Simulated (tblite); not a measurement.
# Geometry relaxation of C3H11FNSi2 (charge −1)

The run: geometry relaxation of C3H11FNSi2, charge −1, SMILES CN(C)[Si-](F)C[SiH3]. Method and program: GFN2-xTB geometry optimisation, gas phase (tblite 0.8.0).

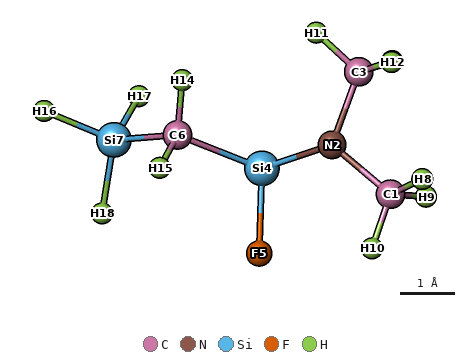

**Figure 1.** The structure as given in the input (ball-and-stick view, seen at a tilt; atoms are numbered from 1 in the order of the input).

Input
```
{"job": {"xc": "GFN2-xTB", "basis": "xTB", "kind": "relax"}, "charge": -1, "multiplicity": 1}
C     -2.389000     0.910300     0.574700
N     -1.276400     0.012400     0.295800
C     -1.772600    -1.193000    -0.370000
Si     0.293100     0.650800    -0.073900
F      0.349500     2.107100     0.589300
C      1.596500    -0.394000     0.713600
Si     3.156800     0.084200    -0.155300
H     -3.221100     0.387600     1.062600
H     -2.767100     1.370800    -0.345000
H     -2.115400     1.713100     1.272300
H     -1.021600    -1.977100    -0.427900
H     -2.630800    -1.629500     0.173200
H     -2.113600    -0.961500    -1.385300
H      1.402500    -1.461200     0.579200
H      1.666900    -0.197400     1.794200
H      4.277700    -0.747500     0.361300
H      3.041500    -0.168800    -1.608800
H      3.514300     1.499900     0.058900
```

The first line tells a small driver script what to run in tblite; the rest is the geometry in Å.

Machine: 1 CPU thread, shared host.

Run as:
```bash
OMP_NUM_THREADS=1 python <driver script> task.json out
```

What the program printed
```
step      E/eV     max force
  0    -634.83634    4.592
  1    -635.24951    2.503
  2    -635.42566    0.970
  3    -635.48266    0.532
  4    -635.50402    0.531
  5    -635.52684    0.415
  6    -635.54349    0.322
  7    -635.55265    0.262
  8    -635.55974    0.256
  9    -635.56788    0.235
 10    -635.57486    0.302
 11    -635.58088    0.219
 12    -635.58536    0.237
 13    -635.58914    0.221
 14    -635.59272    0.144
 15    -635.59593    0.136
 16    -635.59876    0.158
 17    -635.60144    0.150
 18    -635.60382    0.114
 19    -635.60591    0.112
 20    -635.60790    0.099
 21    -635.60998    0.131
 22    -635.61256    0.141
 23    -635.61577    0.187
 24    -635.61898    0.161
 25    -635.62169    0.154
 26    -635.62416    0.138
 27    -635.62674    0.147
 28    -635.62942    0.136
 29    -635.63204    0.100
 30    -635.63443    0.130
 31    -635.63674    0.127
 32    -635.63901    0.145
 33    -635.64092    0.113
 34    -635.64237    0.095
 35    -635.64356    0.087
 36    -635.64461    0.112
 37    -635.64555    0.095
 38    -635.64630    0.053
 39    -635.64683    0.054
 40    -635.64724    0.054
 41    -635.64761    0.048
 42    -635.64798    0.063
 43    -635.64835    0.058
 44    -635.64869    0.038
 45    -635.64897    0.040
 46    -635.64924    0.036
 47    -635.64951    0.048
 48    -635.64978    0.043
 49    -635.64999    0.040
 50    -635.65013    0.030
 51    -635.65025    0.037
 52    -635.65044    0.049
 53    -635.65076    0.066
 54    -635.65118    0.073
 55    -635.65154    0.047
 56    -635.65177    0.028
 57    -635.65194    0.033
 58    -635.65215    0.042
 59    -635.65237    0.038
 60    -635.65254    0.031
 61    -635.65267    0.029
 62    -635.65282    0.046
 63    -635.65307    0.060
 64    -635.65337    0.051
 65    -635.65362    0.049
 66    -635.65379    0.038
 67    -635.65397    0.057
 68    -635.65429    0.082
 69    -635.65487    0.094
 70    -635.65567    0.083
 71    -635.65637    0.062
 72    -635.65682    0.041
 73    -635.65709    0.049
 74    -635.65736    0.045
 75    -635.65770    0.048
 76    -635.65801    0.049
 77    -635.65826    0.047
 78    -635.65843    0.029
 79    -635.65855    0.032
 80    -635.65866    0.029
 81    -635.65878    0.040
 82    -635.65889    0.032
 83    -635.65898    0.019
 84    -635.65904    0.020
 85    -635.65910    0.024
 86    -635.65916    0.028
 87    -635.65922    0.019
 88    -635.65928    0.017
 89    -635.65935    0.018
 90    -635.65943    0.026
 91    -635.65951    0.025
 92    -635.65958    0.014
 93    -635.65963    0.013
 94    -635.65966    0.012
 95    -635.65969    0.013
 96    -635.65972    0.022
 97    -635.65976    0.028
 98    -635.65982    0.030
 99    -635.65989    0.031
100    -635.65999    0.030
101    -635.66010    0.032
102    -635.66019    0.032
103    -635.66028    0.023
104    -635.66035    0.019
105    -635.66040    0.015
106    -635.66045    0.016
107    -635.66048    0.018
108    -635.66051    0.015
109    -635.66055    0.013
110    -635.66058    0.012
111    -635.66061    0.011
112    -635.66062    0.010
113    -635.66063    0.010
114    -635.66064    0.009
115    -635.66065    0.008
116    -635.66066    0.007
117    -635.66067    0.007
118    -635.66067    0.006
119    -635.66068    0.004
120    -635.66068    0.004
121    -635.66068    0.003
122    -635.66069    0.004
123    -635.66069    0.004
124    -635.66069    0.003
125    -635.66070    0.003
```

Trajectory as extended XYZ (Å, eV, eV/Å), 12 frames, from step=0 to step=125
```
18
Properties=species:S:1:pos:R:3:forces:R:3 step=0 energy=-634.83634
C    -2.3890    0.9103    0.5747    0.7430  -0.3020   0.2310
N    -1.2764    0.0124    0.2958   -2.7170  -1.0160   1.1770
C    -1.7726   -1.1930   -0.3700    0.2500   0.7980   0.5960
Si    0.2931    0.6508   -0.0739    0.6030  -0.5370  -4.5200
F     0.3495    2.1071    0.5893   -0.0710   1.6210   1.7070
C     1.5965   -0.3940    0.7136    0.0790  -0.5780   1.5430
Si    3.1568    0.0842   -0.1553   -0.0870   0.3490  -0.5880
H    -3.2211    0.3876    1.0626   -0.0590  -0.2300  -0.1000
H    -2.7671    1.3708   -0.3450   -0.0990   0.1080  -0.1720
H    -2.1154    1.7131    1.2723    0.3500  -0.1870  -0.3690
H    -1.0216   -1.9771   -0.4279    0.3100   0.2850   0.0110
H    -2.6308   -1.6295    0.1732    0.1140   0.2370   0.0330
H    -2.1136   -0.9615   -1.3853   -0.0280  -0.0040  -0.2120
H     1.4025   -1.4612    0.5792   -0.0180  -0.0720   0.1240
H     1.6669   -0.1974    1.7942    0.2380  -0.3540   0.2540
H     4.2777   -0.7475    0.3613    0.2250   0.0720  -0.0200
H     3.0415   -0.1688   -1.6088    0.1420   0.0440   0.3250
H     3.5143    1.4999    0.0589    0.0280  -0.2350  -0.0200
18
Properties=species:S:1:pos:R:3:forces:R:3 step=11 energy=-635.58088
C    -2.3638    0.9041    0.5776    0.0400  -0.0300  -0.0170
N    -1.3064   -0.0197    0.3616    0.1940  -0.0210   0.1000
C    -1.7603   -1.1660   -0.3433    0.0030   0.0040   0.0110
Si    0.2574    0.6364   -0.2951    0.0580   0.1600  -0.0080
F     0.3238    2.0225    0.7068   -0.0020  -0.0150   0.0440
C     1.5328   -0.4038    0.7282   -0.0470  -0.0470  -0.0260
Si    3.1055    0.0874   -0.1493    0.0480  -0.0580   0.0750
H    -3.2125    0.3961    1.0616   -0.0440   0.0660   0.0820
H    -2.7482    1.3470   -0.3642   -0.0030   0.0660  -0.0120
H    -2.0096    1.7021    1.2240   -0.0280   0.0620  -0.0730
H    -0.9490   -1.8913   -0.4073   -0.0560  -0.0010  -0.0640
H    -2.6132   -1.6225    0.1814    0.0060  -0.1190   0.0140
H    -2.1046   -0.9285   -1.3716    0.0220  -0.0650  -0.0400
H     1.3611   -1.4769    0.6160    0.0030  -0.1180  -0.0170
H     1.6004   -0.2071    1.8025   -0.0660   0.0360   0.0240
H     4.3037   -0.6793    0.3224   -0.0100   0.0180   0.0290
H     3.0659   -0.1728   -1.5839   -0.0430  -0.0280  -0.1240
H     3.5083    1.4786    0.0413   -0.0750   0.0890   0.0030
18
Properties=species:S:1:pos:R:3:forces:R:3 step=22 energy=-635.61256
C    -2.3338    0.9203    0.5679    0.0000  -0.0410  -0.0190
N    -1.2839   -0.0238    0.3734   -0.0750   0.0140  -0.0250
C    -1.7318   -1.1752   -0.3388   -0.0240   0.0480   0.0350
Si    0.2587    0.6725   -0.2856    0.1040   0.0650   0.0690
F     0.3461    1.9996    0.8094    0.0050  -0.0960  -0.0570
C     1.5004   -0.4382    0.7002    0.0220  -0.0580   0.0850
Si    3.0805    0.0755   -0.1453   -0.0800   0.0670  -0.0890
H    -3.1821    0.4613    1.1046    0.0420   0.0300  -0.0250
H    -2.7295    1.3274   -0.3886   -0.0030  -0.0250   0.0510
H    -1.9570    1.7534    1.1591   -0.0260  -0.0620  -0.0880
H    -0.9118   -1.8880   -0.4405   -0.0230   0.0860   0.0020
H    -2.5591   -1.6719    0.1949    0.0260   0.0100   0.0120
H    -2.1036   -0.9370   -1.3594    0.0200  -0.0100   0.0350
H     1.3408   -1.5168    0.6051   -0.0560  -0.0100  -0.0690
H     1.5298   -0.2190    1.7716    0.0390  -0.0270   0.0330
H     4.2989   -0.6344    0.3420    0.0360  -0.0160   0.0320
H     3.0390   -0.1918   -1.5881    0.0060  -0.0250   0.0180
H     3.3897    1.4926    0.0270   -0.0140   0.0490  -0.0010
18
Properties=species:S:1:pos:R:3:forces:R:3 step=34 energy=-635.64237
C    -2.3201    0.9513    0.5263   -0.0320  -0.0220  -0.0040
N    -1.2654    0.0132    0.3547    0.0140   0.0330  -0.0540
C    -1.6979   -1.1582   -0.3296   -0.0280   0.0110   0.0190
Si    0.3121    0.6881   -0.2279    0.0090  -0.0700  -0.0020
F     0.3943    1.9495    0.9141   -0.0070   0.0740   0.0590
C     1.4882   -0.5103    0.7299   -0.0040  -0.0190  -0.0180
Si    3.0152    0.0962   -0.1542    0.0070  -0.0040   0.0240
H    -3.1285    0.5195    1.1364   -0.0550   0.0100   0.0110
H    -2.7734    1.2783   -0.4345    0.0170  -0.0130   0.0050
H    -1.9334    1.8322    1.0327   -0.0060  -0.0410  -0.0390
H    -0.8547   -1.8343   -0.4716   -0.0180   0.0650   0.0130
H    -2.4729   -1.6883    0.2466   -0.0280  -0.0060   0.0200
H    -2.1319   -0.9430   -1.3301    0.0240   0.0140   0.0210
H     1.2956   -1.5685    0.5362    0.0630  -0.0310  -0.0380
H     1.5578   -0.3880    1.8145   -0.0100   0.0110  -0.0110
H     4.2731   -0.5266    0.3680    0.0590   0.0180  -0.0040
H     3.0077   -0.2414   -1.5820   -0.0150   0.0050   0.0170
H     3.2253    1.5366   -0.0207    0.0070  -0.0350  -0.0190
18
Properties=species:S:1:pos:R:3:forces:R:3 step=45 energy=-635.64897
C    -2.3332    0.9602    0.5130   -0.0030  -0.0040  -0.0020
N    -1.2718    0.0278    0.3564   -0.0100  -0.0060  -0.0060
C    -1.6999   -1.1482   -0.3191   -0.0130  -0.0090   0.0070
Si    0.3194    0.6823   -0.2077   -0.0010   0.0060   0.0000
F     0.3987    1.9366    0.9518    0.0090  -0.0180   0.0090
C     1.4990   -0.5356    0.7267   -0.0160   0.0020   0.0000
Si    3.0226    0.0989   -0.1473    0.0080  -0.0180   0.0250
H    -3.1409    0.5389    1.1327   -0.0070  -0.0030   0.0240
H    -2.7929    1.2600   -0.4523    0.0230   0.0130  -0.0290
H    -1.9472    1.8522    0.9963   -0.0140   0.0150  -0.0050
H    -0.8486   -1.8101   -0.4654   -0.0140  -0.0160   0.0050
H    -2.4679   -1.6829    0.2624   -0.0100  -0.0170   0.0220
H    -2.1421   -0.9378   -1.3163    0.0160   0.0130  -0.0080
H     1.3304   -1.5934    0.5042    0.0050   0.0080  -0.0210
H     1.5550   -0.4388    1.8146    0.0250   0.0040  -0.0100
H     4.3077   -0.4876    0.3664   -0.0320   0.0190  -0.0150
H     2.9954   -0.2580   -1.5697    0.0220   0.0040   0.0000
H     3.2075    1.5418   -0.0379    0.0120   0.0070   0.0020
18
Properties=species:S:1:pos:R:3:forces:R:3 step=56 energy=-635.65177
C    -2.3383    0.9679    0.4995   -0.0100   0.0030  -0.0060
N    -1.2813    0.0243    0.3759   -0.0100   0.0030  -0.0120
C    -1.7122   -1.1526   -0.2982   -0.0050  -0.0040  -0.0010
Si    0.3114    0.6822   -0.1879    0.0070   0.0070  -0.0110
F     0.4108    1.9085    1.0007   -0.0150  -0.0170  -0.0110
C     1.5047   -0.5484    0.7083    0.0080   0.0080  -0.0010
Si    3.0267    0.1113   -0.1496    0.0150  -0.0040  -0.0070
H    -3.1579    0.5672    1.1177    0.0060  -0.0010   0.0160
H    -2.7817    1.2478   -0.4797    0.0170   0.0080  -0.0190
H    -1.9552    1.8712    0.9645    0.0000  -0.0090   0.0080
H    -0.8665   -1.8227   -0.4396    0.0000  -0.0050   0.0200
H    -2.4885   -1.6824    0.2778    0.0030   0.0060   0.0230
H    -2.1457   -0.9398   -1.2986    0.0110   0.0070  -0.0080
H     1.3439   -1.6018    0.4602    0.0000   0.0110   0.0030
H     1.5720   -0.4724    1.7971   -0.0120  -0.0250   0.0010
H     4.3107   -0.4593    0.3718    0.0150  -0.0170   0.0140
H     3.0286   -0.2492   -1.5715   -0.0110   0.0190  -0.0140
H     3.2098    1.5545   -0.0396   -0.0200   0.0080   0.0040
18
Properties=species:S:1:pos:R:3:forces:R:3 step=68 energy=-635.65429
C    -2.3354    0.9795    0.4815   -0.0130   0.0030  -0.0030
N    -1.2841    0.0265    0.3849    0.0130   0.0120  -0.0070
C    -1.7209   -1.1588   -0.2687   -0.0020  -0.0070   0.0010
Si    0.3097    0.6784   -0.1822   -0.0290   0.0140  -0.0130
F     0.4016    1.8800    1.0283    0.0280   0.0210  -0.0060
C     1.5097   -0.5630    0.6846    0.0430  -0.0100  -0.0180
Si    3.0360    0.1213   -0.1469   -0.0320   0.0580  -0.0490
H    -3.1665    0.5895    1.0913   -0.0010   0.0080   0.0000
H    -2.7585    1.2528   -0.5089    0.0070   0.0030   0.0050
H    -1.9543    1.8849    0.9447    0.0020  -0.0180  -0.0010
H    -0.8844   -1.8462   -0.3786    0.0030   0.0010   0.0130
H    -2.5143   -1.6601    0.3092   -0.0050  -0.0100   0.0070
H    -2.1344   -0.9626   -1.2811    0.0060  -0.0060  -0.0060
H     1.3562   -1.6072    0.3994   -0.0130  -0.0280   0.0040
H     1.5764   -0.5265    1.7750   -0.0270  -0.0120   0.0190
H     4.3170   -0.4490    0.3806    0.0100   0.0040  -0.0020
H     3.0500   -0.2020   -1.5800   -0.0030  -0.0030   0.0280
H     3.1874    1.5688   -0.0240    0.0130  -0.0290   0.0290
18
Properties=species:S:1:pos:R:3:forces:R:3 step=79 energy=-635.65855
C    -2.3286    1.0019    0.4509   -0.0020  -0.0040   0.0010
N    -1.2875    0.0339    0.3953    0.0000   0.0000   0.0040
C    -1.7296   -1.1752   -0.2107    0.0010   0.0020   0.0070
Si    0.3066    0.6693   -0.1887   -0.0300   0.0020  -0.0100
F     0.4327    1.8521    1.0366    0.0080   0.0030  -0.0100
C     1.5065   -0.6019    0.6332    0.0160  -0.0020  -0.0120
Si    3.0297    0.1525   -0.1423    0.0120   0.0090   0.0000
H    -3.1836    0.6312    1.0385    0.0030  -0.0060   0.0020
H    -2.7162    1.2765   -0.5530    0.0010  -0.0020   0.0020
H    -1.9454    1.9027    0.9214   -0.0010   0.0020  -0.0170
H    -0.9072   -1.8873   -0.2435    0.0040   0.0080  -0.0060
H    -2.5567   -1.6237    0.3636    0.0000  -0.0020  -0.0050
H    -2.0968   -1.0316   -1.2500    0.0010   0.0090   0.0150
H     1.3744   -1.6294    0.2835   -0.0160  -0.0230  -0.0010
H     1.5483   -0.6301    1.7253    0.0100  -0.0010   0.0110
H     4.3193   -0.4143    0.3704   -0.0020  -0.0140   0.0030
H     3.0638   -0.1106   -1.5864   -0.0040   0.0180   0.0180
H     3.1615    1.5902    0.0648    0.0000   0.0000  -0.0020
18
Properties=species:S:1:pos:R:3:forces:R:3 step=90 energy=-635.65943
C    -2.3284    1.0053    0.4454   -0.0020  -0.0040  -0.0010
N    -1.2884    0.0349    0.4067   -0.0090  -0.0040   0.0020
C    -1.7306   -1.1769   -0.1944    0.0040   0.0010   0.0010
Si    0.3028    0.6627   -0.1936   -0.0120   0.0060  -0.0120
F     0.4463    1.8503    1.0241   -0.0050  -0.0020   0.0010
C     1.5061   -0.6132    0.6181   -0.0090   0.0040   0.0100
Si    3.0303    0.1584   -0.1376    0.0180  -0.0180   0.0060
H    -3.1872    0.6430    1.0324    0.0040  -0.0050   0.0090
H    -2.7100    1.2667   -0.5641   -0.0010   0.0010  -0.0020
H    -1.9471    1.9124    0.9053    0.0040  -0.0020  -0.0100
H    -0.9090   -1.8900   -0.2202    0.0030   0.0030  -0.0080
H    -2.5614   -1.6234    0.3763    0.0050   0.0140   0.0000
H    -2.0912   -1.0347   -1.2359   -0.0050  -0.0050   0.0090
H     1.3743   -1.6380    0.2586    0.0070   0.0020  -0.0050
H     1.5456   -0.6524    1.7103   -0.0020  -0.0040   0.0080
H     4.3167   -0.4203    0.3727   -0.0130   0.0060  -0.0080
H     3.0661   -0.0713   -1.5852    0.0060  -0.0020  -0.0140
H     3.1563    1.5928    0.0900    0.0060   0.0070   0.0140
18
Properties=species:S:1:pos:R:3:forces:R:3 step=102 energy=-635.66019
C    -2.3282    1.0089    0.4360   -0.0040  -0.0010  -0.0060
N    -1.2881    0.0392    0.4066    0.0070  -0.0030   0.0170
C    -1.7318   -1.1790   -0.1781    0.0030   0.0010  -0.0030
Si    0.2999    0.6617   -0.2002    0.0120   0.0200  -0.0220
F     0.4461    1.8472    1.0178    0.0050   0.0070   0.0080
C     1.5033   -0.6197    0.6022   -0.0020  -0.0020   0.0000
Si    3.0343    0.1618   -0.1309   -0.0080  -0.0010   0.0070
H    -3.1783    0.6593    1.0429   -0.0010   0.0060   0.0080
H    -2.7219    1.2431   -0.5752   -0.0140   0.0080  -0.0100
H    -1.9415    1.9283    0.8656   -0.0040  -0.0040   0.0060
H    -0.9072   -1.8880   -0.2105   -0.0010  -0.0090   0.0050
H    -2.5541   -1.6224    0.4066    0.0010  -0.0040  -0.0020
H    -2.1053   -1.0446   -1.2155   -0.0170  -0.0110  -0.0100
H     1.3737   -1.6381    0.2240    0.0100  -0.0050  -0.0050
H     1.5334   -0.6786    1.6941    0.0070   0.0020   0.0020
H     4.3175   -0.4291    0.3674    0.0040  -0.0080   0.0100
H     3.0801   -0.0331   -1.5841   -0.0050   0.0050   0.0020
H     3.1596    1.5893    0.1401    0.0060  -0.0020  -0.0050
18
Properties=species:S:1:pos:R:3:forces:R:3 step=113 energy=-635.66063
C    -2.3305    1.0099    0.4313    0.0020  -0.0020   0.0000
N    -1.2883    0.0424    0.3981    0.0030   0.0000   0.0000
C    -1.7336   -1.1814   -0.1741    0.0010   0.0020   0.0010
Si    0.3009    0.6666   -0.2070    0.0010   0.0000  -0.0010
F     0.4484    1.8507    1.0139   -0.0010  -0.0090  -0.0030
C     1.5025   -0.6190    0.5941   -0.0020   0.0030  -0.0020
Si    3.0396    0.1627   -0.1246   -0.0030   0.0050  -0.0060
H    -3.1719    0.6650    1.0535    0.0000   0.0010  -0.0030
H    -2.7390    1.2352   -0.5766   -0.0020   0.0000   0.0020
H    -1.9409    1.9338    0.8485    0.0010  -0.0020   0.0020
H    -0.9078   -1.8891   -0.2104    0.0010   0.0050   0.0030
H    -2.5479   -1.6239    0.4230    0.0020   0.0000  -0.0010
H    -2.1212   -1.0576   -1.2083   -0.0010   0.0010   0.0020
H     1.3765   -1.6355    0.2088   -0.0010  -0.0010  -0.0010
H     1.5286   -0.6848    1.6858   -0.0030   0.0000   0.0020
H     4.3178   -0.4428    0.3706   -0.0040  -0.0010   0.0030
H     3.0844   -0.0122   -1.5804    0.0030   0.0000   0.0040
H     3.1737    1.5863    0.1626    0.0030   0.0000  -0.0020
18
Properties=species:S:1:pos:R:3:forces:R:3 step=125 energy=-635.66070
C    -2.3303    1.0107    0.4303    0.0010  -0.0010   0.0010
N    -1.2880    0.0436    0.3971    0.0000  -0.0010  -0.0020
C    -1.7330   -1.1818   -0.1715   -0.0010  -0.0010   0.0000
Si    0.3003    0.6673   -0.2098   -0.0010   0.0010  -0.0010
F     0.4497    1.8472    1.0143    0.0000   0.0010  -0.0020
C     1.5006   -0.6198    0.5892    0.0020   0.0000   0.0010
Si    3.0392    0.1640   -0.1237    0.0000   0.0000  -0.0010
H    -3.1703    0.6670    1.0549   -0.0020   0.0000  -0.0010
H    -2.7411    1.2340   -0.5772   -0.0010   0.0000   0.0010
H    -1.9397    1.9353    0.8449   -0.0010   0.0010   0.0020
H    -0.9060   -1.8879   -0.2083    0.0000   0.0020   0.0000
H    -2.5448   -1.6247    0.4286    0.0000   0.0000   0.0000
H    -2.1237   -1.0608   -1.2049    0.0000   0.0010   0.0020
H     1.3762   -1.6359    0.2022   -0.0010   0.0020  -0.0020
H     1.5237   -0.6869    1.6810    0.0000  -0.0020   0.0010
H     4.3139   -0.4451    0.3754    0.0020   0.0000   0.0010
H     3.0889   -0.0069   -1.5796    0.0020  -0.0020   0.0010
H     3.1756    1.5870    0.1660   -0.0010   0.0000   0.0000
```

Summary

```csv
quantity,value
outcome,converged
total energy,−635.6607 eV
wall time,1.1 s
peak memory,0.18 GiB
```

Hardware: one thread of Intel Xeon Platinum 8488C. The machine was shared with other jobs.
